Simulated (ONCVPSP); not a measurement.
# Pseudopotential generation for Fm

- system: fermium (Fm, Z = 100), core [Xe] 4f14, reference valence 5d10 5f11 6s2 6p6 (an ion of charge +3), valence charge 32.
- method: ONCV potential, PBE, scalar-relativistic, made with ONCVPSP 4.0.1

Input:
```
# ATOM AND REFERENCE CONFIGURATION
# atsym  z   nc   nv     iexc    psfile
  Fm 100.00   12    4        4      upf
#
#   n    l    f
    1    0    2.00
    2    0    2.00
    2    1    6.00
    3    0    2.00
    3    1    6.00
    3    2   10.00
    4    0    2.00
    4    1    6.00
    4    2   10.00
    4    3   14.00
    5    0    2.00
    5    1    6.00
    5    2   10.00
    5    3   11.00
    6    0    2.00
    6    1    6.00
#
# PSEUDOPOTENTIAL AND OPTIMIZATION
# lmax
    3
#
#   l,   rc,      ep,       ncon, nbas, qcut
    0    2.05    0.00    4    7    7.70
    1    1.65    0.00    5    9    6.00
    2    0.75    0.00    4    8   13.50
    3    1.35    0.00    5   10   11.90
#
# LOCAL POTENTIAL
# lloc, lpopt,  rc(5),   dvloc0
    4    5    0.70    6.00
#
# VANDERBILT-KLEINMAN-BYLANDER PROJECTORs
# l, nproj, debl
    0    2    1.60
    1    2    2.40
    2    2    1.80
    3    2    2.70
#
# MODEL CORE CHARGE
# icmod, fcfact, rcfact
    3    4.50    1.55
#
# LOG DERIVATIVE ANALYSIS
# epsh1, epsh2, depsh
   -8.00    5.00    0.04
#
# OUTPUT GRID
# rlmax, drl
    6.00    0.01
#
# TEST CONFIGURATIONS
# ncnf
    4
# nvcnf
#   n    l    f
    5
    5    2   10.00
    5    3   12.00
    6    0    2.00
    6    1    6.00
    7    0    2.00
#
    5
    5    2   10.00
    5    3   12.00
    6    0    2.00
    6    1    6.00
    7    0    1.00
#
    4
    5    2   10.00
    5    3   12.00
    6    0    2.00
    6    1    6.00
#
    5
    5    2   10.00
    5    3   12.00
    6    0    2.00
    6    1    6.00
    6    2    1.00
#
```

Command:
```bash
oncvpsp.x < Fm.dat > Fm.out
```

Log (extracts):
```
ONCVPSP  (Optimized Norm-Conservinng Vanderbilt PSeudopotential)
scalar-relativistic version 4.0.1

#   n    l    f        energy (Ha)
    1    0    2.00    -5.2560644E+03
    2    0    2.00    -1.0164792E+03
    2    1    6.00    -8.1490438E+02
    3    0    2.00    -2.6407517E+02
    3    1    6.00    -2.0925507E+02
    3    2   10.00    -1.6820856E+02
    4    0    2.00    -7.1229743E+01
    4    1    6.00    -5.3416042E+01
    4    2   10.00    -3.7776466E+01
    4    3   14.00    -2.1960378E+01
    5    0    2.00    -1.7213248E+01
    5    1    6.00    -1.1508348E+01
    5    2   10.00    -6.1507107E+00
    5    3   11.00    -1.2803907E+00
    6    0    2.00    -3.2909230E+00
    6    1    6.00    -1.9500318E+00

Reference configufation results
  iterations    24
  all-electron total energy (Ha)   -3.47319384D+04

Begin loop to  construct optimized pseudo wave functions
and semi-local pseudopoentials for all angular momenta

WARNING wellstate: moderately localized bound state found for n= 7 l=  0
WARNING scattering state with energy  0.05000000
WARNING will be used for the first projector

   Wellstate for l =  0  n =  8
     eigenvalue =   0.0500
     asymptotic potential =   0.5500
     half-point radius =  3.2257

Calculating optimized projector #   1

 for l=   0

    Fraction of norm inside rc  0.966774
    Optimizing pswf for qcut=   7.70 a_B^-1,  ecut=  29.63 Ha
    Residual kinetic energy error=  6.50D-08 Ha

    Energy error per electron        Cutoff
         Ha          eV             Ha
         0.01000     0.27211       13.83
         0.00100     0.02721       17.99
         0.00010     0.00272       21.50
         0.00001     0.00027       24.34

Calculating optimized projector #   2

 for l=   0

    Fraction of norm inside rc  0.069038
    Optimizing pswf for qcut=   7.70 a_B^-1,  ecut=  29.63 Ha
    Residual kinetic energy error=  3.52D-08 Ha

    Energy error per electron        Cutoff
         Ha          eV             Ha
         0.01000     0.27211       11.72
         0.00100     0.02721       16.69
         0.00010     0.00272       20.57
         0.00001     0.00027       23.70

   Wellstate for l =  1  n =  8
     eigenvalue =   0.4500
     asymptotic potential =   0.9500
     half-point radius =  3.5683

Calculating optimized projector #   1

 for l=   1

    Fraction of norm inside rc  0.624467
    Optimizing pswf for qcut=   6.01 a_B^-1,  ecut=  18.07 Ha
    Residual kinetic energy error=  1.63D-03 Ha

    Energy error per electron        Cutoff
         Ha          eV             Ha
         0.01000     0.27211       14.08
         0.00100     0.02721       20.69
         0.00010     0.00272       81.21
         0.00001     0.00027       96.51

Calculating optimized projector #   2

 for l=   1

    Fraction of norm inside rc  0.041633
    Optimizing pswf for qcut=   6.01 a_B^-1,  ecut=  18.07 Ha
    Residual kinetic energy error=  5.32D-04 Ha

    Energy error per electron        Cutoff
         Ha          eV             Ha
         0.01000     0.27211       11.00
         0.00100     0.02721       16.77
         0.00010     0.00272       31.09
         0.00001     0.00027      102.68

WARNING wellstate: negative energy specified for n= 6 l=  2
WARNING scattering state with energy  0.25000000
WARNING will be used for the first projector

   Wellstate for l =  2  n =  7
     eigenvalue =   0.2500
     asymptotic potential =   0.7500
     half-point radius =  2.5251

Calculating optimized projector #   1

 for l=   2

    Fraction of norm inside rc  0.541835
    Optimizing pswf for qcut=  13.52 a_B^-1,  ecut=  91.38 Ha
    Residual kinetic energy error=  1.47D-03 Ha

    Energy error per electron        Cutoff
         Ha          eV             Ha
         0.01000     0.27211       50.58
         0.00100     0.02721       97.67
         0.00010     0.00272      341.93
         0.00001     0.00027      412.32

Calculating optimized projector #   2

 for l=   2

    Fraction of norm inside rc  0.012716
    Optimizing pswf for qcut=  13.52 a_B^-1,  ecut=  91.38 Ha
    Residual kinetic energy error=  2.17D-04 Ha

    Energy error per electron        Cutoff
         Ha          eV             Ha
         0.01000     0.27211       36.47
         0.00100     0.02721       48.02
         0.00010     0.00272      276.22
         0.00001     0.00027      531.95

   Wellstate for l =  3  n =  7
     eigenvalue =   1.4196
     asymptotic potential =   1.9196
     half-point radius =  3.1126

Calculating optimized projector #   1

 for l=   3

    Fraction of norm inside rc  0.780956
    Optimizing pswf for qcut=  11.89 a_B^-1,  ecut=  70.65 Ha
    Residual kinetic energy error=  8.44D-05 Ha

    Energy error per electron        Cutoff
         Ha          eV             Ha
         0.01000     0.27211       54.05
         0.00100     0.02721       62.41
         0.00010     0.00272       70.67
         0.00001     0.00027      204.86

Calculating optimized projector #   2

 for l=   3

    Fraction of norm inside rc  0.037187
    Optimizing pswf for qcut=  11.89 a_B^-1,  ecut=  70.65 Ha
    Residual kinetic energy error=  3.71D-05 Ha

    Energy error per electron        Cutoff
         Ha          eV             Ha
         0.01000     0.27211       46.82
         0.00100     0.02721       58.36
         0.00010     0.00272       67.45
         0.00001     0.00027       93.14

Construct Vanderbilt / Kleinmman-Bylander projectors

B matrix Hermiticity error, ll=   0
   1   2   -3.7822E-04

  Orthonormal projector coefficients  2.3016E+01  4.2062E+00

B matrix Hermiticity error, ll=   1
   1   2   -2.4711E-04

  Orthonormal projector coefficients  2.0566E+01  1.8902E+00

B matrix Hermiticity error, ll=   2
   1   2   -1.2953E-03

  Orthonormal projector coefficients  2.5459E+01  7.2271E+00

B matrix Hermiticity error, ll=   3
   1   2   -4.4934E-04

  Orthonormal projector coefficients  1.3846E+01 -5.1702E+00

Model core correction analysis
  based on d2Exc/dn_idn_j

d2excae - all-electron derivatives

   -2.560223D-02   -1.678490D-02   -8.157752D-03   -3.989256D-03
   -1.678494D-02   -1.641066D-02   -1.491104D-02   -1.089884D-02
   -8.157682D-03   -1.491092D-02   -2.206108D-02   -1.782176D-02
   -3.989219D-03   -1.089866D-02   -1.782165D-02   -2.121711D-02

d2excps - pseudofunction derivatives with no core correction

   -3.775202D-02   -2.169693D-02   -1.296409D-02   -4.853576D-03
   -2.169710D-02   -1.958881D-02   -1.728654D-02   -1.221599D-02
   -1.296414D-02   -1.728646D-02   -2.027831D-02   -1.756311D-02
   -4.853561D-03   -1.221581D-02   -1.756297D-02   -2.145828D-02

rms 2nd derivative error    4.121578E-03

rmatch, rhocmatch    0.5962   73.0079

Teter function model core charge with specified parameters

d2excps - pseudofunction derivatives with core correction

   -2.386363D-02   -1.591501D-02   -1.033630D-02   -4.371726D-03
   -1.591502D-02   -1.648946D-02   -1.578821D-02   -1.187089D-02
   -1.033628D-02   -1.578813D-02   -1.941866D-02   -1.733663D-02
   -4.371698D-03   -1.187071D-02   -1.733648D-02   -2.139519D-02

rms 2nd derivative error    1.256007E-03

Pseudoatom total energy -444.304335

Diagnostic tests using Vanderbilt-Kleinman-Bylander pseudopotentials
  1 or more projectors used as specified by nproj input data

   l    rcore       rmatch      e in        delta e   norm test  slope test

   0   2.0568676   2.1193186  -3.2909230   0.0000009   1.0001826   1.0001709
   0   2.0568676   2.1193186   0.0500000   0.0000179   1.0002793   1.0002793

   1   1.6583608   1.7087123  -1.9500318  -0.0000097   1.0001307   1.0001540
   1   1.6583608   1.7087123   0.4499682   0.0000074   1.0004717   1.0004717

   2   0.7529144   0.7757745  -6.1507107   0.0000071   1.0005508   1.0007213
   2   0.7529144   0.7757745   0.2500000   0.0002826   1.0014451   1.0014451

   3   1.3531554   1.3942402  -1.2803907  -0.0000174   1.0002770   1.0002623
   3   1.3531554   1.3942402   1.4196093   0.0000154   1.0006145   1.0006145

 Testing for bound ghosts
   n   l    E NL Schr. Eq   E Basis Diag.   E Cutoff

       0                      -36.263588     45.17  WARNING - GHOST(-)
   1   0       -3.290922       -3.290836     45.17

       1                      -17.442799    143.57  WARNING - GHOST(-)
   2   1       -1.950042       -1.949914    143.57

   3   2       -6.150704       -6.149101    606.91

   4   3       -1.280408       -1.279550    333.77

 Testing for highly-localized positive-energy ghosts
       l    <radius>/rc     E Basis Diag.   E Cutoff

       0        0.260963        1.675868     45.17  WARNING - GHOST(+)

Test configuration 0

   n   l     f        eae           eps        diff
   1   0  2.0000-5256.06439108
   2   0  2.0000-1016.47919129
   2   1  6.0000 -814.90438196
   3   0  2.0000 -264.07516722
   3   1  6.0000 -209.25507415
   3   2 10.0000 -168.20856498
   4   0  2.0000  -71.22974253
   4   1  6.0000  -53.41604216
   4   2 10.0000  -37.77646599
   4   3 14.0000  -21.96037801
   5   0  2.0000  -17.21324790
   5   1  6.0000  -11.50834835
   5   2 10.0000   -6.15071074   -6.15070368    7.06D-06
   5   3 11.0000   -1.28039072   -1.28040813   -1.74D-05
   6   0  2.0000   -3.29092304   -3.29092217    8.68D-07
   6   1  6.0000   -1.95003181   -1.95004151   -9.70D-06

    Total energies and differences
      AE_ref= -3.47319384D+04  AE_tst= -3.47319384D+04  dif=  0.00D+00
      PS_ref= -4.44304335D+02  PS_tst= -4.44304335D+02  dif=  4.55D-13
      PSP excitation error= -4.55D-13

Test configuration 1

   n   l     f        eae           eps        diff
   1   0  2.0000-5254.92967512
   2   0  2.0000-1015.33784018
   2   1  6.0000 -813.76335592
   3   0  2.0000 -262.92652620
   3   1  6.0000 -208.10641914
   3   2 10.0000 -167.06009585
   4   0  2.0000  -70.08227655
   4   1  6.0000  -52.26891678
   4   2 10.0000  -36.62935792
   4   3 14.0000  -20.81245903
   5   0  2.0000  -16.06849230
   5   1  6.0000  -10.36689524
   5   2 10.0000   -5.01590398   -5.01351981    2.38D-03
   5   3 12.0000   -0.18262801   -0.18230900    3.19D-04
   6   0  2.0000   -2.20743700   -2.20514487    2.29D-03
   6   1  6.0000   -0.91502513   -0.91605349   -1.03D-03
   7   0  2.0000   -0.14871187   -0.14868392    2.80D-05

    Total energies and differences
      AE_ref= -3.47319384D+04  AE_tst= -3.47336485D+04  dif= -1.71D+00
      PS_ref= -4.44304335D+02  PS_tst= -4.46012980D+02  dif= -1.71D+00
      PSP excitation error= -1.47D-03

Test configuration 2

   n   l     f        eae           eps        diff
   1   0  2.0000-5255.18094973
   2   0  2.0000-1015.58821418
   2   1  6.0000 -814.01373605
   3   0  2.0000 -263.17612330
   3   1  6.0000 -208.35600928
   3   2 10.0000 -167.30970415
   4   0  2.0000  -70.33198841
   4   1  6.0000  -52.51864681
   4   2 10.0000  -36.87907963
   4   3 14.0000  -21.06209887
   5   0  2.0000  -16.31831408
   5   1  6.0000  -10.61691768
   5   2 10.0000   -5.26627206   -5.26403350    2.24D-03
   5   3 12.0000   -0.43355068   -0.43327031    2.80D-04
   6   0  2.0000   -2.45999570   -2.45754564    2.45D-03
   6   1  6.0000   -1.16690517   -1.16786407   -9.59D-04
   7   0  1.0000   -0.35165283   -0.35156835    8.45D-05

    Total energies and differences
      AE_ref= -3.47319384D+04  AE_tst= -3.47334009D+04  dif= -1.46D+00
      PS_ref= -4.44304335D+02  PS_tst= -4.45765312D+02  dif= -1.46D+00
      PSP excitation error= -1.61D-03

Test configuration 3

   n   l     f        eae           eps        diff
   1   0  2.0000-5255.47234893
   2   0  2.0000-1015.87813076
   2   1  6.0000 -814.30365715
   3   0  2.0000 -263.46479675
   3   1  6.0000 -208.64466993
   3   2 10.0000 -167.59839379
   4   0  2.0000  -70.62082772
   4   1  6.0000  -52.80750920
   4   2 10.0000  -37.16792582
   4   3 14.0000  -21.35081681
   5   0  2.0000  -16.60726614
   5   1  6.0000  -10.90615093
   5   2 10.0000   -5.55597289   -5.55408110    1.89D-03
   5   3 12.0000   -0.72347468   -0.72331666    1.58D-04
   6   0  2.0000   -2.75224464   -2.74960719    2.64D-03
   6   1  6.0000   -1.45659337   -1.45745476   -8.61D-04

    Total energies and differences
      AE_ref= -3.47319384D+04  AE_tst= -3.47329368D+04  dif= -9.98D-01
      PS_ref= -4.44304335D+02  PS_tst= -4.45300912D+02  dif= -9.97D-01
      PSP excitation error= -1.82D-03

Test configuration 4

   n   l     f        eae           eps        diff
   1   0  2.0000-5255.15310447
   2   0  2.0000-1015.55871084
   2   1  6.0000 -813.98420780
   3   0  2.0000 -263.14715536
   3   1  6.0000 -208.32705339
   3   2 10.0000 -167.28059304
   4   0  2.0000  -70.30301428
   4   1  6.0000  -52.48962416
   4   2 10.0000  -36.85000513
   4   3 14.0000  -21.03310347
   5   0  2.0000  -16.28889683
   5   1  6.0000  -10.58718999
   5   2 10.0000   -5.23576947   -5.23331488    2.45D-03
   5   3 12.0000   -0.40210575   -0.40194777    1.58D-04
   6   0  2.0000   -2.42651223   -2.42458700    1.93D-03
   6   1  6.0000   -1.13602441   -1.13698992   -9.66D-04
   6   2  1.0000   -0.21089394   -0.21079060    1.03D-04

    Total energies and differences
      AE_ref= -3.47319384D+04  AE_tst= -3.47332761D+04  dif= -1.34D+00
      PS_ref= -4.44304335D+02  PS_tst= -4.45640208D+02  dif= -1.34D+00
      PSP excitation error= -1.83D-03
```

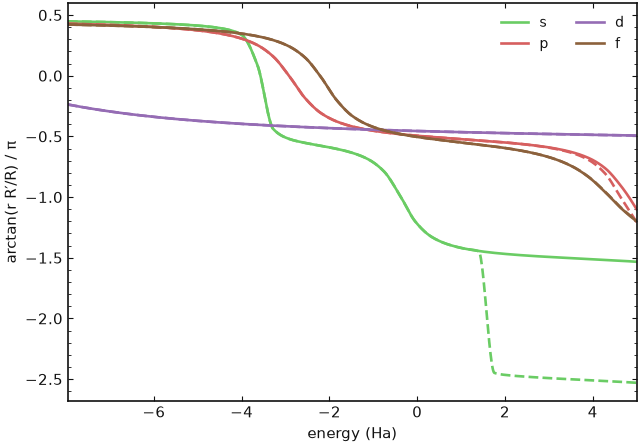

Figure 1. Unwrapped phase arctan(r R′/R) in units of π against energy, all-electron (solid) and pseudo (dashed); the pseudo phase is matched to the all-electron one at the reference energy. Here R(r) is the radial function. A near-vertical step is a level narrower than the spacing of the points behind the curves.

- Range over which the phases agree within 0.05 rad: s: up to about 1.6 Ha; p: up to about 3.9 Ha; d: over the whole range drawn; f: over the whole range drawn.
- Ghost states: Going away from the reference energies, the phases part by more than π/2 in: s at about 1.6 Ha (above its reference energy, pseudo phase lower, at the flagged ghost). Such a step is either a state that only one of the two atoms has or an ordinary level shifted in energy. The separate test gives: GHOST(-) flagged for s at -986.8 eV, p at -474.6 eV; GHOST(+) flagged for s at 45.6 eV. The bound ghosts lie below the range of the plot.

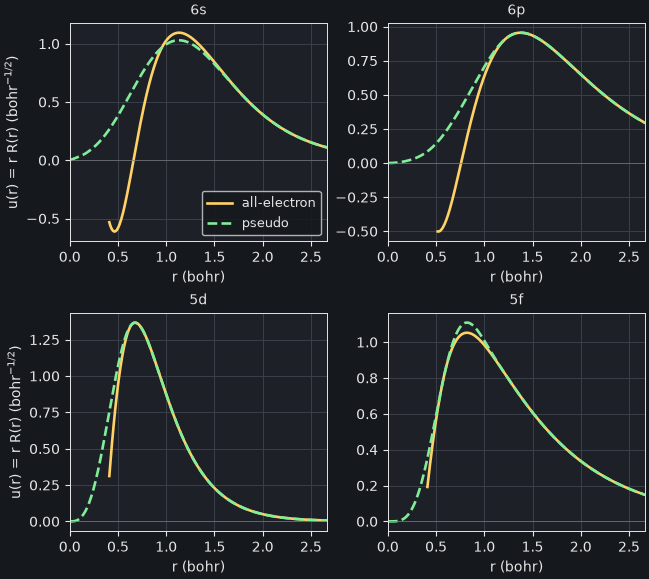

Figure 2. All-electron valence functions (solid) with their pseudo partners (dashed). The innermost oscillations of some all-electron curves aren't drawn. Reference configuration 5d10 5f11 6s2 6p6.

- Matching radii: 6s at 2.05 bohr; 6p at 1.65 bohr; 5d at 0.75 bohr; 5f at 1.35 bohr. The curves merge smoothly, so the plot gives these only roughly.
- Nodes of the pseudo-waves: 6s has no node; 6p has no node; 5d has no node; 5f has no node.
- Cutoffs needed: 98 Ha (loose) and 342 Ha (tight), as the cutoffs at which the residual kinetic energy of the hardest occupied pseudo-wave falls to 1 and 0.1 mHa per electron. The potential isn't sound: its ghost test gives GHOST(-) flagged for s at -986.8 eV, p at -474.6 eV; GHOST(+) flagged for s at 45.6 eV.

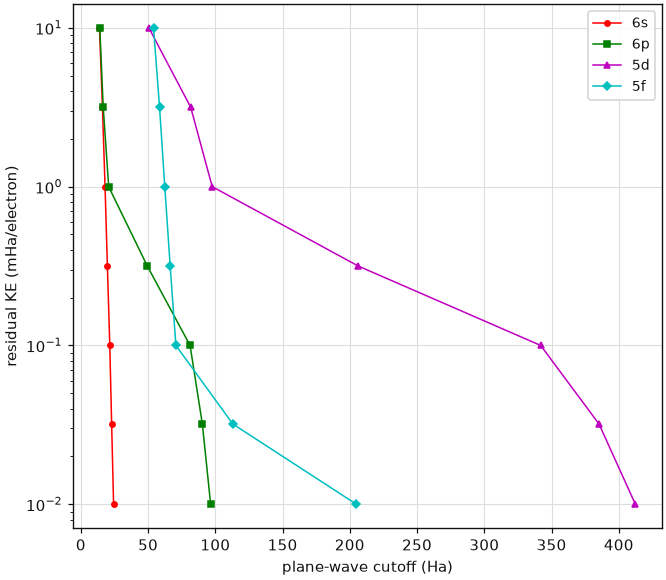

Figure 3. Residual kinetic energy of the pseudo-waves (the first of each channel, and further valence shells) beyond the plane-wave cutoff, as the generator prints it.

- Cutoffs for 1 mHa per electron: 5d: 98 Ha; 5f: 62 Ha; 6p: 21 Ha; 6s: 18 Ha.
- Cutoffs for the occupied states: 98 Ha for 1 mHa and 342 Ha for 0.1 mHa per electron. The first is set by 5d.
- Hardest wave at 1 mHa per electron: 5d, with rc = 0.75 bohr and qcut = 13.5 1/bohr. The optimisation minimises, but can't always remove, the kinetic energy above qcut²/2 = 91.1 Ha, and a larger rc would as a rule soften the wave at some cost in transferability.

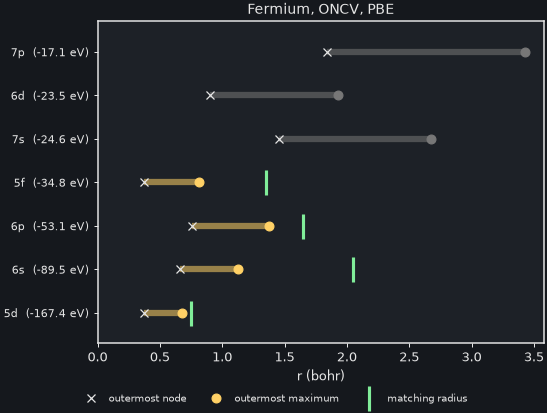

Figure 4. Outer shells of the all-electron reference atom: each bar runs from the outermost node (or the nucleus) to the outermost maximum of u(r); the tick is the radius chosen for the pseudo-wave. Shells without a tick have no pseudo-wave of their own. Levels, nodes and maxima are from ld1.x, scalar-relativistic.

- Radii against the shells: 5d: 0.75 bohr, outside the maximum; 6s: 2.05 bohr, outside the maximum; 6p: 1.65 bohr, outside the maximum; 5f: 1.35 bohr, outside the maximum.

Summary:

- outcome: generated, with a ghost state
- cutoffs needed: 98 Ha and 342 Ha (the cutoffs at which the residual kinetic energy of the hardest occupied pseudo-wave falls to 1 and 0.1 mHa per electron)
- ghost test: GHOST(-) flagged for s at -986.8 eV, p at -474.6 eV; GHOST(+) flagged for s at 45.6 eV
- largest excitation error: -50 meV (all-electron minus pseudo) for 5d10 5f12 6s2 6p6 6d1, out of 4 test configurations
- rms error of d²Exc/dni dnj: 4.12 mHa without and 1.26 mHa with the model core
- clearest signs, in the scattering phases, of states that the all-electron atom lacks: s near 1.7 Ha
- range over which the phases arctan(r R′/R) at the test radius agree within 0.05 rad (a looser test near the poles than one of phase shifts): s: up to about 1.6 Ha; p: up to about 3.9 Ha; d: over the whole range computed; f: over the whole range computed
- hardware: 1 CPU thread, shared host
- wall time: 10 s

Remarks:

The potential has a bound ghost state, so it can't be used as it stands. Warnings of the program, in the generation or the tests: wellstate: moderately localized bound state found for n= 7 l= 0; wellstate: negative energy specified for n= 6 l= 2.
